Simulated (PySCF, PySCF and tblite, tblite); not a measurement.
# diethyl sulfide (C₄H₁₀S): conformers and averaged spectra, part 2 of 2

PySCF and tblite. Atoms count from 0.

## 10. Shieldings, conformer 2: KT2/pcSseg-1

What the job is given:

```
{"job": {"xc": "KT2", "basis": "pcSseg-1", "kind": "nmr", "pop": false}, "charge": 0, "multiplicity": 1}
C      2.146443     0.404256     0.249357
C      1.256675    -0.745052     0.686131
S     -0.486339    -0.309685     0.934848
C     -1.018439    -0.055684    -0.783290
C     -2.510717     0.216061    -0.823079
H      2.092508     1.235277     0.968068
H      1.852034     0.793762    -0.736916
H      3.196323     0.077734     0.174621
H      1.310040    -1.587294    -0.024049
H      1.580910    -1.138489     1.662307
H     -0.770588    -0.958730    -1.366016
H     -0.464222     0.788343    -1.224078
H     -2.764327     1.120662    -0.249486
H     -3.078475    -0.624280    -0.395709
H     -2.848512     0.366178    -1.859625
```

What it wrote:

```text
coarse grid: 12168 points
cycle   1  E = -562.3781395910  dE =  1.259e-01  |g| = 4.685e-01  |ddm| = 3.286e+00
cycle   2  E = -562.3238577815  dE =  5.428e-02  |g| = 6.496e-01  |ddm| = 1.104e+00
cycle   3  E = -562.4402437827  dE = -1.164e-01  |g| = 6.631e-02  |ddm| = 6.190e-01
cycle   4  E = -562.4411922736  dE = -9.485e-04  |g| = 2.513e-02  |ddm| = 1.196e-01
cycle   5  E = -562.4413616120  dE = -1.693e-04  |g| = 4.609e-03  |ddm| = 3.376e-02
cycle   6  E = -562.4413663385  dE = -4.726e-06  |g| = 1.592e-03  |ddm| = 6.097e-03
final grid: 110304 points
cycle   7  E = -562.4710431441  dE = -1.440e-04  |g| = 1.806e-02  |ddm| = 3.664e-02
cycle   8  E = -562.4709096316  dE =  1.335e-04  |g| = 2.802e-02  |ddm| = 3.909e-02
cycle   9  E = -562.4711114557  dE = -2.018e-04  |g| = 2.403e-03  |ddm| = 2.856e-02
cycle  10  E = -562.4711129543  dE = -1.499e-06  |g| = 7.892e-04  |ddm| = 3.993e-03
cycle  11  E = -562.4711131194  dE = -1.651e-07  |g| = 1.052e-04  |ddm| = 8.370e-04
cycle  12  E = -562.4711131218  dE = -2.371e-09  |g| = 4.995e-05  |ddm| = 1.872e-04
cycle  13  E = -562.4711131224  dE = -5.816e-10  |g| = 1.788e-05  |ddm| = 6.868e-05
converged SCF energy = -562.4711131224

GIAO shielding tensors (ppm)
atom      isotropic    diamagn.    paramagn.     s11        s22        s33       span
  0 C      165.827     248.556     -82.728    143.030    170.180    184.270     41.240
  1 C      148.447     251.360    -102.913    134.279    143.969    167.092     32.813
  2 S      492.742    1060.532    -567.791    389.300    407.447    681.478    292.178
  3 C      150.221     253.057    -102.836    126.284    154.863    169.517     43.234
  4 C      168.223     245.713     -77.489    157.259    161.160    186.251     28.992
  5 H       30.261      29.736       0.525     26.630     28.302     35.850      9.220
  6 H       29.792      31.239      -1.447     24.977     30.116     34.284      9.307
  7 H       29.872      27.799       2.074     25.149     27.106     37.361     12.213
  8 H       28.606      31.681      -3.075     22.952     28.481     34.384     11.432
  9 H       28.799      30.322      -1.523     22.773     27.818     35.806     13.032
 10 H       29.054      32.378      -3.323     24.297     28.142     34.724     10.428
 11 H       28.247      33.029      -4.781     22.161     29.212     33.370     11.209
 12 H       30.042      28.895       1.146     25.732     28.439     35.954     10.221
 13 H       29.949      28.436       1.512     25.766     28.297     35.784     10.018
 14 H       29.779      27.162       2.617     25.200     27.010     37.127     11.927
```

It took 16 s on 1 thread of Intel Xeon Platinum 8488C, shared host; peak memory 0.76 GiB.

In short: HOMO -5.11 eV, LUMO -0.04 eV; dipole 1.60 D.

## 11. Single-point energy, conformer 2: PBE0/def2-SVP

The job, as its differences from that of step 10:

```diff
@@ -1,2 +1,2 @@
-{"job": {"xc": "KT2", "basis": "pcSseg-1", "kind": "nmr", "pop": false}, "charge": 0, "multiplicity": 1}
+{"job": {"xc": "PBE0", "basis": "def2-SVP", "kind": "sp"}, "charge": 0, "multiplicity": 1}
 C      2.146443     0.404256     0.249357
```

What it wrote:

```text
coarse grid: 12168 points
cycle   1  E = -555.9757625810  dE =  1.593e-01  |g| = 2.994e-01  |ddm| = 3.647e+00
cycle   2  E = -555.9790823022  dE = -3.320e-03  |g| = 2.989e-01  |ddm| = 7.599e-01
cycle   3  E = -556.0029551008  dE = -2.387e-02  |g| = 2.528e-02  |ddm| = 3.158e-01
cycle   4  E = -556.0030817696  dE = -1.267e-04  |g| = 1.389e-02  |ddm| = 6.095e-02
cycle   5  E = -556.0031357555  dE = -5.399e-05  |g| = 3.340e-03  |ddm| = 2.437e-02
cycle   6  E = -556.0031384395  dE = -2.684e-06  |g| = 8.599e-04  |ddm| = 3.763e-03
final grid: 110304 points
cycle   7  E = -556.0626301358  dE = -2.156e-05  |g| = 9.016e-03  |ddm| = 2.808e-02
cycle   8  E = -556.0626188194  dE =  1.132e-05  |g| = 1.111e-02  |ddm| = 2.014e-02
cycle   9  E = -556.0626516839  dE = -3.286e-05  |g| = 5.621e-04  |ddm| = 1.170e-02
cycle  10  E = -556.0626517658  dE = -8.185e-08  |g| = 1.422e-04  |ddm| = 7.609e-04
cycle  11  E = -556.0626517706  dE = -4.824e-09  |g| = 2.750e-05  |ddm| = 1.438e-04
cycle  12  E = -556.0626517708  dE = -1.994e-10  |g| = 7.938e-06  |ddm| = 5.050e-05
converged SCF energy = -556.0626517708
```

It took 3.6 s on 1 thread of Intel Xeon Platinum 8488C, shared host; peak memory 0.66 GiB.

In short: HOMO -6.09 eV, LUMO 1.42 eV; dipole 1.57 D.

## 12. Shieldings, conformer 3: KT2/pcSseg-1

What the job is given:

```
{"job": {"xc": "KT2", "basis": "pcSseg-1", "kind": "nmr", "pop": false}, "charge": 0, "multiplicity": 1}
C     -1.861971     0.327955     0.625591
C     -1.261644    -0.711796    -0.304156
S     -0.037356    -0.060750    -1.484481
C      1.526621    -0.440040    -0.645288
C      1.789943     0.322039     0.639484
H     -1.097079     0.790185     1.265788
H     -2.626036    -0.126914     1.277398
H     -2.341742     1.134709     0.051800
H     -0.785236    -1.532554     0.256701
H     -2.048694    -1.175547    -0.919070
H      2.291147    -0.200194    -1.401384
H      1.582261    -1.529290    -0.481355
H      1.717952     1.407377     0.474637
H      2.797096     0.094486     1.024966
H      1.069169     0.050948     1.425429
```

What it wrote:

```text
coarse grid: 12168 points
cycle   1  E = -562.3763930490  dE =  1.218e-01  |g| = 4.722e-01  |ddm| = 3.277e+00
cycle   2  E = -562.3182827290  dE =  5.811e-02  |g| = 6.640e-01  |ddm| = 1.117e+00
cycle   3  E = -562.4387823610  dE = -1.205e-01  |g| = 8.015e-02  |ddm| = 6.490e-01
cycle   4  E = -562.4403089335  dE = -1.527e-03  |g| = 2.400e-02  |ddm| = 1.483e-01
cycle   5  E = -562.4404615947  dE = -1.527e-04  |g| = 5.349e-03  |ddm| = 3.359e-02
cycle   6  E = -562.4404684757  dE = -6.881e-06  |g| = 1.436e-03  |ddm| = 9.807e-03
final grid: 110304 points
cycle   7  E = -562.4710979585  dE = -1.361e-04  |g| = 1.932e-02  |ddm| = 3.801e-02
cycle   8  E = -562.4709285999  dE =  1.694e-04  |g| = 3.105e-02  |ddm| = 4.622e-02
cycle   9  E = -562.4711774981  dE = -2.489e-04  |g| = 2.379e-03  |ddm| = 3.356e-02
cycle  10  E = -562.4711790437  dE = -1.546e-06  |g| = 5.430e-04  |ddm| = 4.164e-03
cycle  11  E = -562.4711791226  dE = -7.893e-08  |g| = 1.079e-04  |ddm| = 7.104e-04
cycle  12  E = -562.4711791252  dE = -2.591e-09  |g| = 4.028e-05  |ddm| = 1.723e-04
cycle  13  E = -562.4711791256  dE = -3.779e-10  |g| = 1.525e-05  |ddm| = 5.938e-05
converged SCF energy = -562.4711791256

GIAO shielding tensors (ppm)
atom      isotropic    diamagn.    paramagn.     s11        s22        s33       span
  0 C      159.275     248.221     -88.946    140.705    153.504    183.616     42.911
  1 C      147.136     251.037    -103.901    126.784    145.003    169.622     42.839
  2 S      473.794    1059.471    -585.677    380.406    425.592    615.383    234.977
  3 C      145.450     250.345    -104.895    133.099    137.091    166.159     33.060
  4 C      162.627     249.331     -86.704    142.204    163.780    181.895     39.691
  5 H       30.078      31.164      -1.086     25.705     30.667     33.861      8.157
  6 H       29.764      28.265       1.498     25.055     26.758     37.478     12.423
  7 H       29.933      29.507       0.426     26.484     27.947     35.370      8.886
  8 H       29.139      32.109      -2.970     24.925     28.600     33.891      8.965
  9 H       28.373      29.936      -1.563     22.023     28.053     35.044     13.021
 10 H       28.828      29.660      -0.832     22.963     27.576     35.946     12.982
 11 H       28.565      30.771      -2.206     22.632     28.412     34.651     12.019
 12 H       30.164      30.133       0.032     27.006     28.320     35.168      8.162
 13 H       29.755      28.099       1.656     25.008     26.913     37.344     12.336
 14 H       29.941      31.779      -1.838     25.723     30.300     33.800      8.077
```

It took 16 s on 1 thread of Intel Xeon Platinum 8488C, shared host; peak memory 0.74 GiB.

Key values: HOMO -5.16 eV, LUMO 0.14 eV; dipole 1.63 D.

## 13. Single-point energy, conformer 3: PBE0/def2-SVP

The job, as its differences from that of step 12:

```diff
@@ -1,2 +1,2 @@
-{"job": {"xc": "KT2", "basis": "pcSseg-1", "kind": "nmr", "pop": false}, "charge": 0, "multiplicity": 1}
+{"job": {"xc": "PBE0", "basis": "def2-SVP", "kind": "sp"}, "charge": 0, "multiplicity": 1}
 C     -1.861971     0.327955     0.625591
```

What it wrote:

```text
coarse grid: 12168 points
cycle   1  E = -555.9735274913  dE =  1.541e-01  |g| = 3.030e-01  |ddm| = 3.652e+00
cycle   2  E = -555.9766251553  dE = -3.098e-03  |g| = 3.042e-01  |ddm| = 7.861e-01
cycle   3  E = -556.0011107167  dE = -2.449e-02  |g| = 3.123e-02  |ddm| = 3.339e-01
cycle   4  E = -556.0013266484  dE = -2.159e-04  |g| = 1.515e-02  |ddm| = 7.772e-02
cycle   5  E = -556.0013900301  dE = -6.338e-05  |g| = 3.618e-03  |ddm| = 2.638e-02
cycle   6  E = -556.0013932101  dE = -3.180e-06  |g| = 7.256e-04  |ddm| = 5.002e-03
final grid: 110304 points
cycle   7  E = -556.0615972740  dE = -2.472e-05  |g| = 8.622e-03  |ddm| = 2.925e-02
cycle   8  E = -556.0615855779  dE =  1.170e-05  |g| = 1.087e-02  |ddm| = 1.919e-02
cycle   9  E = -556.0616169088  dE = -3.133e-05  |g| = 5.543e-04  |ddm| = 1.144e-02
cycle  10  E = -556.0616169903  dE = -8.152e-08  |g| = 1.394e-04  |ddm| = 8.703e-04
cycle  11  E = -556.0616169949  dE = -4.531e-09  |g| = 3.356e-05  |ddm| = 1.462e-04
cycle  12  E = -556.0616169952  dE = -2.985e-10  |g| = 6.548e-06  |ddm| = 6.209e-05
converged SCF energy = -556.0616169952
```

It took 3.7 s on 1 thread of Intel Xeon Platinum 8488C, shared host; peak memory 0.67 GiB.

In short: HOMO -6.12 eV, LUMO 1.62 eV; dipole 1.62 D.

## 14. Shieldings, conformer 4: KT2/pcSseg-1

What the job is given:

```
{"job": {"xc": "KT2", "basis": "pcSseg-1", "kind": "nmr", "pop": false}, "charge": 0, "multiplicity": 1}
C     -2.592764    -0.051944     0.163403
C     -1.192611    -0.615424     0.316906
S      0.040329     0.671540    -0.023123
C      1.558226    -0.286148     0.240362
C      2.775987     0.590803     0.018326
H     -3.346240    -0.827526     0.367951
H     -2.759191     0.323723    -0.857678
H     -2.763616     0.781594     0.861558
H     -1.036751    -0.997909     1.339585
H     -1.032799    -1.456174    -0.378844
H      1.564868    -1.143794    -0.453106
H      1.551958    -0.690342     1.266550
H      2.782784     1.443458     0.714264
H      2.794971     0.991510    -1.006620
H      3.700716     0.015287     0.175837
```

What it wrote:

```text
coarse grid: 12168 points
cycle   1  E = -562.3785401791  dE =  1.270e-01  |g| = 4.640e-01  |ddm| = 3.298e+00
cycle   2  E = -562.3279886281  dE =  5.055e-02  |g| = 6.354e-01  |ddm| = 1.095e+00
cycle   3  E = -562.4400115562  dE = -1.120e-01  |g| = 5.134e-02  |ddm| = 6.014e-01
cycle   4  E = -562.4405098064  dE = -4.983e-04  |g| = 2.189e-02  |ddm| = 8.963e-02
cycle   5  E = -562.4406327190  dE = -1.229e-04  |g| = 4.619e-03  |ddm| = 3.131e-02
cycle   6  E = -562.4406379301  dE = -5.211e-06  |g| = 1.307e-03  |ddm| = 5.258e-03
final grid: 110304 points
cycle   7  E = -562.4699520653  dE = -1.343e-04  |g| = 1.884e-02  |ddm| = 3.553e-02
cycle   8  E = -562.4698124951  dE =  1.396e-04  |g| = 2.890e-02  |ddm| = 4.144e-02
cycle   9  E = -562.4700279687  dE = -2.155e-04  |g| = 2.269e-03  |ddm| = 2.958e-02
cycle  10  E = -562.4700292218  dE = -1.253e-06  |g| = 8.732e-04  |ddm| = 3.607e-03
cycle  11  E = -562.4700294196  dE = -1.978e-07  |g| = 5.954e-05  |ddm| = 8.102e-04
cycle  12  E = -562.4700294204  dE = -7.702e-10  |g| = 2.941e-05  |ddm| = 1.243e-04
converged SCF energy = -562.4700294204

GIAO shielding tensors (ppm)
atom      isotropic    diamagn.    paramagn.     s11        s22        s33       span
  0 C      168.207     246.303     -78.096    156.716    161.387    186.518     29.802
  1 C      147.241     253.033    -105.792    125.519    148.423    167.780     42.261
  2 S      511.479    1061.495    -550.016    371.264    403.832    759.339    388.075
  3 C      147.270     253.128    -105.858    125.567    148.463    167.779     42.212
  4 C      168.203     245.955     -77.753    156.715    161.382    186.511     29.796
  5 H       29.825      27.015       2.810     25.285     27.031     37.157     11.872
  6 H       29.970      29.230       0.741     25.737     28.416     35.759     10.022
  7 H       29.969      28.999       0.971     25.739     28.417     35.751     10.012
  8 H       28.674      32.360      -3.686     23.697     28.062     34.264     10.567
  9 H       28.664      32.656      -3.992     23.679     28.047     34.266     10.587
 10 H       28.661      32.613      -3.952     23.670     28.043     34.269     10.599
 11 H       28.677      32.323      -3.646     23.695     28.071     34.265     10.570
 12 H       29.969      28.796       1.174     25.740     28.415     35.752     10.012
 13 H       29.972      29.024       0.947     25.739     28.414     35.762     10.023
 14 H       29.824      26.589       3.235     25.285     27.032     37.155     11.869
```

Run time: 14 s. Hardware: 1 thread of Intel Xeon Platinum 8488C, shared host; peak memory 0.74 GiB.

Key values: HOMO -5.05 eV, LUMO -0.22 eV; dipole 1.56 D.

## 15. Single-point energy, conformer 4: PBE0/def2-SVP

The job, as its differences from that of step 14:

```diff
@@ -1,2 +1,2 @@
-{"job": {"xc": "KT2", "basis": "pcSseg-1", "kind": "nmr", "pop": false}, "charge": 0, "multiplicity": 1}
+{"job": {"xc": "PBE0", "basis": "def2-SVP", "kind": "sp"}, "charge": 0, "multiplicity": 1}
 C     -2.592764    -0.051944     0.163403
```

What it wrote:

```text
coarse grid: 12168 points
cycle   1  E = -555.9761183585  dE =  1.614e-01  |g| = 2.960e-01  |ddm| = 3.645e+00
cycle   2  E = -555.9792143694  dE = -3.096e-03  |g| = 2.967e-01  |ddm| = 7.525e-01
cycle   3  E = -556.0028733594  dE = -2.366e-02  |g| = 2.034e-02  |ddm| = 3.153e-01
cycle   4  E = -556.0029595312  dE = -8.617e-05  |g| = 9.589e-03  |ddm| = 4.548e-02
cycle   5  E = -556.0029848595  dE = -2.533e-05  |g| = 2.228e-03  |ddm| = 1.943e-02
cycle   6  E = -556.0029861443  dE = -1.285e-06  |g| = 5.311e-04  |ddm| = 3.331e-03
final grid: 110304 points
cycle   7  E = -556.0623306019  dE = -1.972e-05  |g| = 8.114e-03  |ddm| = 2.448e-02
cycle   8  E = -556.0623232793  dE =  7.323e-06  |g| = 9.660e-03  |ddm| = 1.676e-02
cycle   9  E = -556.0623479876  dE = -2.471e-05  |g| = 4.504e-04  |ddm| = 9.607e-03
cycle  10  E = -556.0623480405  dE = -5.293e-08  |g| = 1.376e-04  |ddm| = 6.877e-04
cycle  11  E = -556.0623480451  dE = -4.581e-09  |g| = 1.935e-05  |ddm| = 1.312e-04
cycle  12  E = -556.0623480452  dE = -1.031e-10  |g| = 3.828e-06  |ddm| = 3.139e-05
converged SCF energy = -556.0623480452
```

Wall time 3.5 s (1 thread of Intel Xeon Platinum 8488C, shared host); peak memory 0.64 GiB.

Key values: HOMO -6.05 eV, LUMO 1.22 eV; dipole 1.54 D.

## 16. Averages: properties at KT2/pcSseg-1

What the job is given:

```
{"job": {"study": "conf", "smiles": "CCSCC", "search": {"seed": 123, "n_embed": 90, "ff_keep": 18, "window": 3.0, "nmax": 6, "temps": [200, 250, 298.15, 350, 400], "t_ref": 298.15, "order": 0.002, "geom": true}, "level": {"nmr": {"xc": "KT2", "basis": "pcSseg-1"}, "sp": {"xc": "PBE0", "basis": "def2-SVP"}}, "kind": "conf"}, "charge": 0, "multiplicity": 1}
C      2.146443     0.404256     0.249357
C      1.256675    -0.745052     0.686131
S     -0.486339    -0.309685     0.934848
C     -1.018439    -0.055684    -0.783290
C     -2.510717     0.216061    -0.823079
H      2.092508     1.235277     0.968068
H      1.852034     0.793762    -0.736916
H      3.196323     0.077734     0.174621
H      1.310040    -1.587294    -0.024049
H      1.580910    -1.138489     1.662307
H     -0.770588    -0.958730    -1.366016
H     -0.464222     0.788343    -1.224078
H     -2.764327     1.120662    -0.249486
H     -3.078475    -0.624280    -0.395709
H     -2.848512     0.366178    -1.859625
```

What it wrote:

```text
conformer  sym    E(xTB)   E(DFT)   G(298.15 K)  weight  dipole/D
    1     C2      0.000    0.000    0.039   0.3966    1.621
    2     C1      0.819    0.564    0.000   0.4234    1.575
    3     C1      0.497    0.935    0.738   0.1219    1.621
    4     C2v     1.706    0.971    1.177   0.0581    1.538

mean shielding (ppm) by class
class atoms           200 K      250 K   298.15 K      350 K      400 K
  0 C  0,4          167.511    167.222     167.01    166.832    166.695
  1 C  1,3          152.711    152.065    151.639    151.313    151.081
  2 S  2            483.827    484.701    485.173    485.459    485.611
  3 H  5,6,7         29.993     29.986     29.981     29.978     29.975
  4 H  8,9,10        28.677     28.679      28.68     28.681     28.682
```

The search (ETKDG, MMFF94s, GFN2-xTB) embedded 90 structures, kept 4 distinct ones after the force field and 4 after xTB; 4 were carried on (window 3.0 kcal/mol at the search's own energies). Energies: PBE0/def2-SVP with D3(BJ).

The conformers at 298 K:

```
no.  group  mirror pair  ΔE xTB  ΔE DFT    ΔG  weight (%)  μ (D)  C0–C1–S2–C3 (°)  C1–S2–C3–C4 (°)      A, B, C (GHz)
  1     C2          yes    0.00    0.00  0.04        39.7   1.62              -66              -66   5.42, 2.60, 2.13
  2     C1          yes    0.82    0.56  0.00        42.3   1.57               71              175   8.30, 2.06, 1.81
  3     C1          yes    0.50    0.94  0.74        12.2   1.62               97              -67   5.20, 2.76, 2.05
  4    C2v           no    1.71    0.97  1.18         5.8   1.54              180             -180  14.37, 1.73, 1.61
```

Energies in kcal/mol. ΔG holds xTB vibrations and rotation, symmetry numbers and mirror pairs.

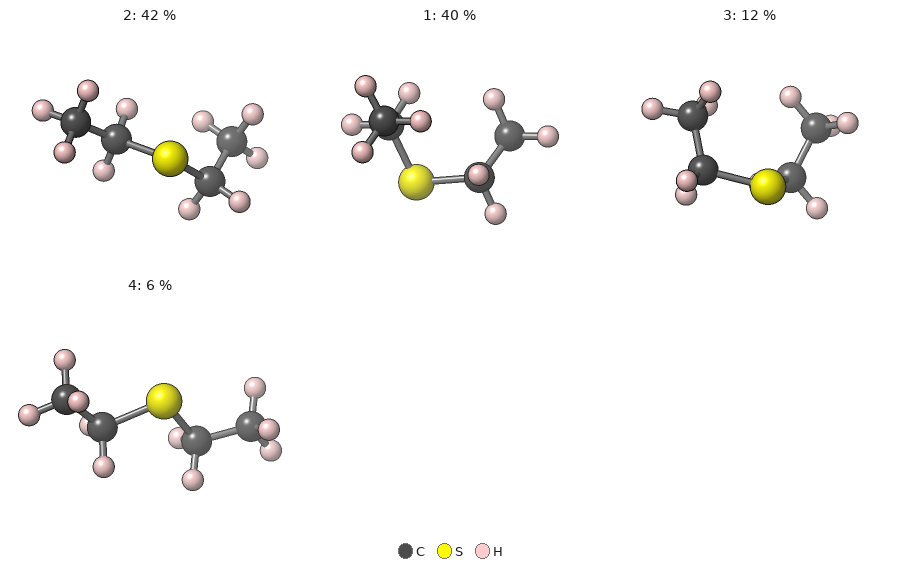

The conformers with their weights.

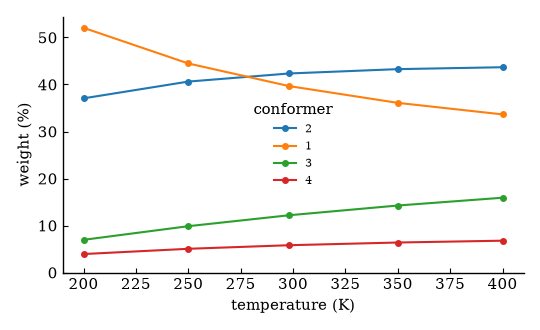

Weights against temperature.

Other ways of weighting, at the same temperature:

```
                                  scheme    2   1   3   4  mean μ (D)
                         DFT free energy   42  40  12   6        1.60
            DFT energy, symmetry counted   34  44  18   4        1.60
                        DFT energy alone   22  56  12  11        1.60
            xTB energy, symmetry counted   21  42  36   1        1.61
                         xTB free energy   29  42  27   2        1.61
                   lowest conformer only  100   0   0   0        1.57
                           equal weights   25  25  25  25        1.59
conformers found from three starts alone   88   0   0  12        1.57
```

Shifts against references run at the same level (13C TMS 183.2, 33S CS2 519, 1H TMS 31.18 ppm of shielding), by class of atoms, at 298 K:

```
                atoms                         environment  no. 2  no. 1  no. 3  average
               C1, C3                 sp3 CH2 bonded to S   33.9   26.8   36.9     31.6
               C0, C4                       methyl carbon   16.2   14.5   22.3     16.2
     H8, H9, H10, H11  hydrogen on an sp3 CH2 bonded to S   2.50   2.51   2.45     2.50
H5, H6, H7 and 3 more         hydrogen on a methyl carbon   1.23   1.14   1.24     1.20
                   S2                      sulfide sulfur     26     42     45       34
```

Effective distances for nuclear Overhauser effects, ⟨r⁻⁶⟩^(−1/6) over all pairs of two classes (Å): H5···H8 2.83.

## 17. Summary of results

The summary covers parts 1 to 2.

| quantity | value |
| --- | --- |
| conformers | 4; the first in weight is no. 2 (C1), 42 % at 298 K |
| root-mean-square dipole | 1.60 D |
| averaged 13C shifts (KT2/pcSseg-1) | 31.6, 16.2 ppm |
| averaged 1H shifts (KT2/pcSseg-1) | 2.50, 1.20 ppm |

Conformer 2 leads with 42 % at 298 K, and its share goes from 37 % at 200 K to 44 % at 400 K. It is not the lowest in DFT energy (no. 1 is): thermal terms and symmetry numbers together favour it. Among conformers over 5 %, C1, C3 differ by 10.1 ppm, while the average moves by 1.6 ppm from 200 to 400 K.
